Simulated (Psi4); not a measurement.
Run report: CH3F2Ga, single-point calculation

CH3F2Ga, computed with B3LYP/cc-pVTZ, RKS (Psi4 1.11).

The geometry comes from this level: PBE0-D4/def2-TZVP.

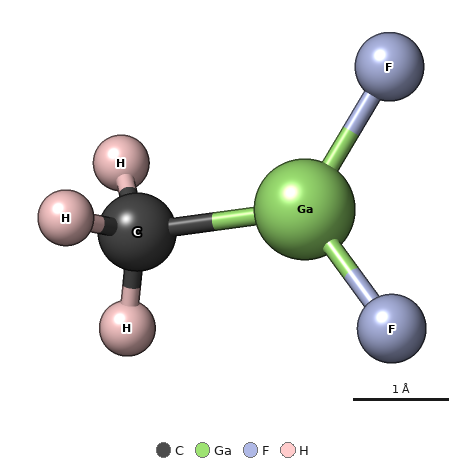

The structure as given in the input (ball-and-stick view, seen at a tilt). Sticks mark near contacts. Bond lengths as drawn: C–Ga 1.93 Å, C–H 1.09 Å and F–Ga 1.75 Å.

**Key numbers**

```json
{"quantity": "outcome", "value": "converged"}
{"quantity": "total energy", "value": "−2164.732228 hartree"}
{"quantity": "basis functions", "value": "175"}
{"quantity": "HOMO", "value": "−9.34 eV"}
{"quantity": "LUMO", "value": "−1.18 eV"}
{"quantity": "dipole moment", "value": "3.50 D"}
{"quantity": "hardware", "value": "1 thread of AMD EPYC (Zen 3), 192 GiB of memory available, shared host"}
{"quantity": "wall time", "value": "12 s"}
{"quantity": "peak memory", "value": "0.89 GiB"}
```

**Input (ch3f2ga.py)**
```python
import psi4

psi4.set_memory(1600000000)
psi4.set_num_threads(1)
psi4.core.set_output_file('psi4.out', False)

molecule = psi4.geometry("""
0 1
C     -0.332500     0.860400    -0.249800
Ga     0.330500    -0.884100     0.260900
F      1.366200    -1.190700     1.634200
F     -0.015100    -2.369900    -0.590900
H     -1.261600     0.758700    -0.809400
H     -0.494800     1.471400     0.637600
H      0.407200     1.354300    -0.882400
symmetry c1
""")

options = {'basis': 'cc-pVTZ', 'scf_type': 'df', 'guess': 'sap'}
psi4.set_options(options)

result, w = psi4.energy("b3lyp", return_wfn=True)
print(f'b3lyp energy: {result:.10f} Eh')
```

Launched with:
```bash
python ch3f2ga.py
```

**Log**
```
=> Loading Basis Set <=

    Name: CC-PVTZ
    Role: ORBITAL
    Keyword: BASIS

         ---------------------------------------------------------
                                   SCF
                              RKS Reference
                        1 Threads,   1525 MiB Core
         ---------------------------------------------------------

  ==> Geometry <==

    Molecular point group: c1
    Full point group: C1

    Geometry (in Angstrom), charge = 0, multiplicity = 1:

       Center              X                  Y                   Z               Mass
    ------------   -----------------  -----------------  -----------------  -----------------
         C           -0.685926420676     1.800534995652    -0.526510241758    12.000000000000
         GA          -0.022926420676     0.056034995652    -0.015810241758    68.925573500000
         F            1.012773579324    -0.250565004348     1.357489758242    18.998403162730
         F           -0.368526420676    -1.429765004348    -0.867610241758    18.998403162730
         H           -1.615026420676     1.698834995652    -1.086110241758     1.007825032230
         H           -0.848226420676     2.411534995652     0.360889758242     1.007825032230
         H            0.053773579324     2.294434995652    -1.159110241758     1.007825032230

  Running in c1 symmetry.

  Rotational constants: A =      0.20672  B =      0.16910  C =      0.09466 [cm^-1]
  Rotational constants: A =   6197.40637  B =   5069.61903  C =   2837.86493 [MHz]
  Nuclear repulsion =  289.166604759752261

  Charge       = 0
  Multiplicity = 1
  Electrons    = 58
  Nalpha       = 29
  Nbeta        = 29

  ==> Algorithm <==

  SCF Algorithm Type is DF.
  DIIS enabled.
  MOM disabled.
  Fractional occupation disabled.
  Guess Type is SAP.
  Energy threshold   = 1.00e-06
  Density threshold  = 1.00e-06
  Integral threshold = 1.00e-12

  ==> Primary Basis <==

  Basis Set: CC-PVTZ
    Blend: CC-PVTZ
    Number of shells: 63
    Number of basis functions: 175
    Number of Cartesian functions: 199
    Spherical Harmonics?: true
    Max angular momentum: 3

  ==> DFT Potential <==

   => LibXC <=

    Version 7.1.2

   => Composite Functional: B3LYP <=

    B3LYP Hyb-GGA Exchange-Correlation Functional

    Deriv               =              1
    GGA                 =           TRUE
    Meta                =          FALSE

    Exchange Hybrid     =           TRUE
    MP2 Hybrid          =          FALSE

   => Exchange Functionals <=

    0.0800   Slater exchange
    0.7200         Becke 88

   => Exact (HF) Exchange <=

    0.2000               HF

   => Correlation Functionals <=

    0.1900   Vosko, Wilk & Nusair (VWN5_RPA)
    0.8100   Lee, Yang & Parr

   => LibXC Density Thresholds  <==

    XC_HYB_GGA_XC_B3LYP:  1.00E-15

   => Molecular Quadrature <=

    Radial Scheme          =       TREUTLER
    Pruning Scheme         =           NONE
    Nuclear Scheme         =       TREUTLER

    Blocking Scheme        =         OCTREE
    BS radius alpha        =              1
    Pruning alpha          =              1
    Radial Points          =             75
    Spherical Points       =            302
    Total Points           =         152304
    Total Blocks           =           1208
    Max Points             =            255
    Max Functions          =            175
    Weights Tolerance      =       1.00E-15

   => Loading Basis Set <=

    Name: (CC-PVTZ AUX)
    Role: JKFIT
    Keyword: DF_BASIS_SCF

  ==> Integral Setup <==

  DFHelper Memory: AOs need 0.124 GiB; user supplied 0.567 GiB.
  SCF_SUBTYPE=INCORE selected. In-core MEM_DF algorithm will be used.
  Using in-core AOs.

  ==> MemDFJK: Density-Fitted J/K Matrices <==

    J tasked:                   Yes
    K tasked:                   Yes
    wK tasked:                   No
    Memory [MiB]:               580
    Algorithm:                 Core
    Schwarz Cutoff:           1E-12
    Mask sparsity (%):       5.4596
    Fitting Condition:        1E-10

   => Auxiliary Basis Set <=

  Basis Set: (CC-PVTZ AUX)
    Blend: CC-PVTZ-JKFIT
    Number of shells: 156
    Number of basis functions: 534
    Number of Cartesian functions: 662
    Spherical Harmonics?: true
    Max angular momentum: 4

  Cached 100.0% of DFT collocation blocks in 0.550 [GiB].

  Minimum eigenvalue in the overlap matrix is 1.5964660807E-03.
  Reciprocal condition number of the overlap matrix is 2.3238267594E-04.
    Using symmetric orthogonalization.

  ==> Pre-Iterations <==

  ==> SAP guess <==

   => Molecular Quadrature <=

    Radial Scheme          =       TREUTLER
    Pruning Scheme         =           NONE
    Nuclear Scheme         =       TREUTLER

    Blocking Scheme        =         OCTREE
    BS radius alpha        =              1
    Pruning alpha          =              1
    Radial Points          =             75
    Spherical Points       =            302
    Total Points           =         152306
    Total Blocks           =           1207
    Max Points             =            256
    Max Functions          =            175
    Weights Tolerance      =       1.00E-15

   -------------------------------------------------------
    Irrep   Nso     Nmo     Nalpha   Nbeta   Ndocc  Nsocc
   -------------------------------------------------------
     A        175     175      29      29      29       0
   -------------------------------------------------------
    Total     175     175      29      29      29       0
   -------------------------------------------------------

  ==> Iterations <==

                           Total Energy        Delta E     RMS |[F,P]|

   @DF-RKS iter   1: -2163.77607677236847   -2.16378e+03   8.21006e-03 ADIIS/DIIS
   @DF-RKS iter   2: -2163.15140834204567    6.24668e-01   8.35804e-03 ADIIS/DIIS
   @DF-RKS iter   3: -2164.70058032972929   -1.54917e+00   1.34464e-03 ADIIS/DIIS
   @DF-RKS iter   4: -2164.72475632456326   -2.41760e-02   9.32404e-04 ADIIS/DIIS
   @DF-RKS iter   5: -2164.73140771250655   -6.65139e-03   2.81583e-04 ADIIS/DIIS
   @DF-RKS iter   6: -2164.73217049135565   -7.62779e-04   8.32915e-05 DIIS
   @DF-RKS iter   7: -2164.73222425621498   -5.37649e-05   1.68295e-05 DIIS
   @DF-RKS iter   8: -2164.73222751204366   -3.25583e-06   2.31148e-06 DIIS
   @DF-RKS iter   9: -2164.73222757806252   -6.60189e-08   3.06293e-07 DIIS
  Energy and wave function converged.

  ==> Post-Iterations <==

   Electrons on quadrature grid:
      Ntotal   =   58.0001095401 ; deviation = 1.095e-04

    Orbital Energies [Eh]
    ---------------------

    Doubly Occupied:

       1A   -372.591946     2A    -45.953016     3A    -40.708002
       4A    -40.702774     5A    -40.702347     6A    -24.639851
       7A    -24.639796     8A    -10.200455     9A     -5.532658
      10A     -3.822836    11A     -3.811753    12A     -3.809774
      13A     -1.139757    14A     -1.134866    15A     -0.874419
      16A     -0.872856    17A     -0.871096    18A     -0.866859
      19A     -0.858131    20A     -0.720463    21A     -0.485869
      22A     -0.444574    23A     -0.439588    24A     -0.414208
      25A     -0.405566    26A     -0.400279    27A     -0.385080
      28A     -0.378157    29A     -0.343398

    Virtual:

      30A     -0.043542    31A     -0.037264    32A      0.041074
      33A      0.049301    34A      0.082307    35A      0.086457
      36A      0.118149    37A      0.139070    38A      0.185092
      39A      0.209781    40A      0.213490    41A      0.241648
      42A      0.248049    43A      0.268065    44A      0.307136
      45A      0.327949    46A      0.330328    47A      0.387242
      48A      0.431001    49A      0.437451    50A      0.462971
      51A      0.503002    52A      0.619427    53A      0.624811
      54A      0.658437    55A      0.723778    56A      0.758591
      57A      0.817777    58A      0.838723    59A      0.846058
      60A      0.864407    61A      0.889910    62A      0.901077
      63A      0.914127    64A      0.922294    65A      0.936872
      66A      0.958589    67A      0.978849    68A      1.004908
      69A      1.023797    70A      1.049262    71A      1.054083
      72A      1.072642    73A      1.075787    74A      1.111163
      75A      1.160951    76A      1.180312    77A      1.209530
      78A      1.247728    79A      1.261277    80A      1.307974
      81A      1.316816    82A      1.448718    83A      1.498791
      84A      1.541814    85A      1.589822    86A      1.620826
      87A      1.918670    88A      1.990266    89A      2.055968
      90A      2.064762    91A      2.106005    92A      2.149600
      93A      2.162512    94A      2.195877    95A      2.276525
      96A      2.295669    97A      2.329378    98A      2.393613
      99A      2.422260   100A      2.451348   101A      2.509854
     102A      2.668234   103A      2.717210   104A      2.737982
     105A      2.775685   106A      2.794381   107A      2.881020
     108A      2.894835   109A      2.950859   110A      2.982771
     111A      3.057995   112A      3.065888   113A      3.085159
     114A      3.090380   115A      3.277582   116A      3.336363
     117A      3.388510   118A      3.396057   119A      3.462341
     120A      3.488125   121A      3.532739   122A      3.763210
     123A      3.787253   124A      3.808617   125A      3.928836
     126A      3.954216   127A      4.043197   128A      4.047126
     129A      4.057211   130A      4.202666   131A      4.454861
     132A      4.653042   133A      4.657469   134A      4.665568
     135A      4.675828   136A      4.731196   137A      4.777037
     138A      4.840790   139A      4.922545   140A      4.934292
     141A      5.012269   142A      5.019415   143A      5.102608
     144A      5.159563   145A      5.227981   146A      5.247110
     147A      5.785226   148A      5.792726   149A      6.886418
     150A      6.891767   151A      6.897503   152A      6.898838
     153A      6.900009   154A      6.903691   155A      6.905541
     156A      6.910664   157A      6.919166   158A      6.919836
     159A      6.923412   160A      6.923496   161A      6.951417
     162A      6.953233   163A      8.285539   164A      8.306671
     165A      8.326230   166A      8.344082   167A      8.493503
     168A      8.522539   169A      8.549366   170A      8.612662
     171A      8.622868   172A      8.754027   173A     11.086819
     174A     11.096900   175A     12.372729

    Final Occupation by Irrep:
              A
    DOCC [    29 ]
    NA   [    29 ]
    NB   [    29 ]

  @DF-RKS Final Energy: -2164.73222757806252

   => Energetics <=

    Nuclear Repulsion Energy =            289.1666047597522606
    One-Electron Energy =               -3593.0290836329368176
    Two-Electron Energy =                1221.8504376299626983
    DFT Exchange-Correlation Energy =     -82.7201863348411308
    Empirical Dispersion Energy =           0.0000000000000000
    VV10 Nonlocal Energy =                  0.0000000000000000
    Total Energy =                      -2164.7322275780625205

Computation Completed

Properties will be evaluated at   0.000000,   0.000000,   0.000000 [a0]

Properties computed using the SCF density matrix

 Multipole Moments:

 ------------------------------------------------------------------------------------
     Multipole            Electronic (a.u.)      Nuclear  (a.u.)        Total (a.u.)
 ------------------------------------------------------------------------------------

 L = 1.  Multiply by 2.5417464519 to convert [e a0] to [Debye]
 Dipole X            :          2.2448017           -2.7165425           -0.4717408
 Dipole Y            :         -5.9816212            7.2227784            1.2411572
 Dipole Z            :          1.7615515           -2.1251747           -0.3636232
 Magnitude           :                                                    1.3766744

 ------------------------------------------------------------------------------------

	total time  =         11 seconds =       0.18 minutes
```

**Standard output**
```
b3lyp energy: -2164.7322275781 Eh
```

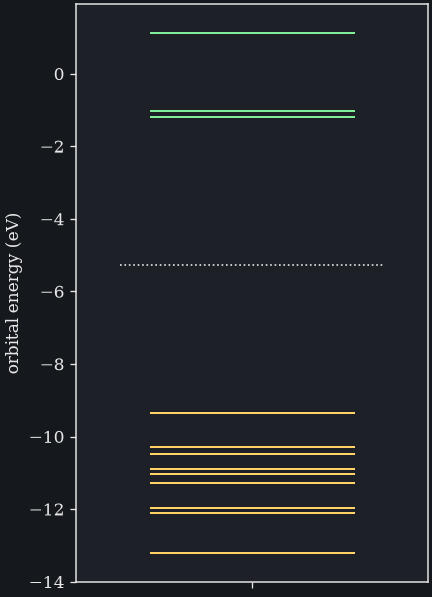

Orbital energies near the frontier; the dotted line parts filled from empty levels, and levels within 0.02 eV of each other stand side by side. Highest filled −9.34 eV, lowest empty −1.18 eV, 8.16 eV apart.
